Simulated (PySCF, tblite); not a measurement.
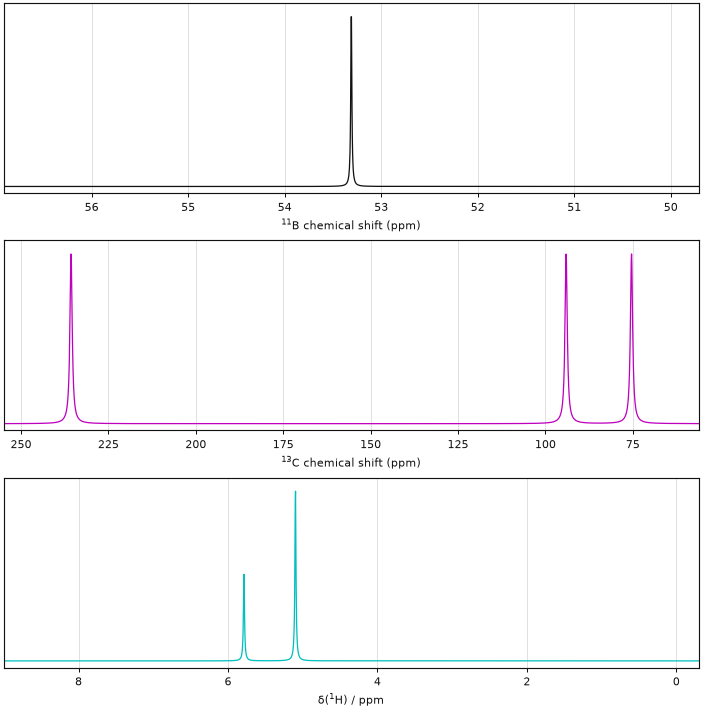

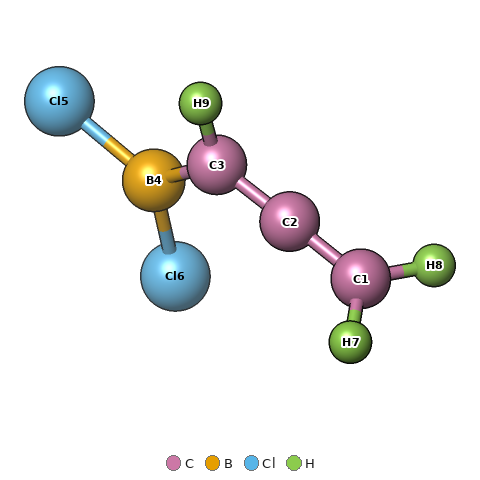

Spectrum and numbered structure of C₃H₃BCl₂, SMILES C=C=CB(Cl)Cl. GIAO shifts, PBE0/pcSseg-1 with PySCF 2.14.0, at a GFN2-xTB geometry (a minimum by its frequencies), against BF₃.OEt₂ for ¹¹B, TMS for ¹³C and TMS for ¹H computed at the same level. Gas phase, fully decoupled, line heights follow the number of nuclei, widths are arbitrary (no quadrupolar broadening); values of one conformer, averaged over nuclei that symmetry or rotation about single bonds exchange, these motions taken as fast; other conformers aren't averaged in.

> Where does the ¹¹B line lie?

At 53.3 ppm (B4).

> Which ¹³C nuclei are the least shielded, and which the most?

Least shielded: C2 at 235.7 ppm. Most shielded: C1 at 75.4 ppm.

> Assign the ¹H signals to the numbered atoms.

```
δ (ppm)  nuclei   atoms
   5.79       1      H9
   5.10       2  H7, H8
```

Note: the tight-binding geometry is rougher than a DFT one and adds to the error.

Wall time with 9 atoms in the input: PBE0/pcSseg-1 NMR shielding in PySCF, 15 s, on one thread of Arm Neoverse V1. Time covers all that its run computed. The hosts were shared with other jobs.
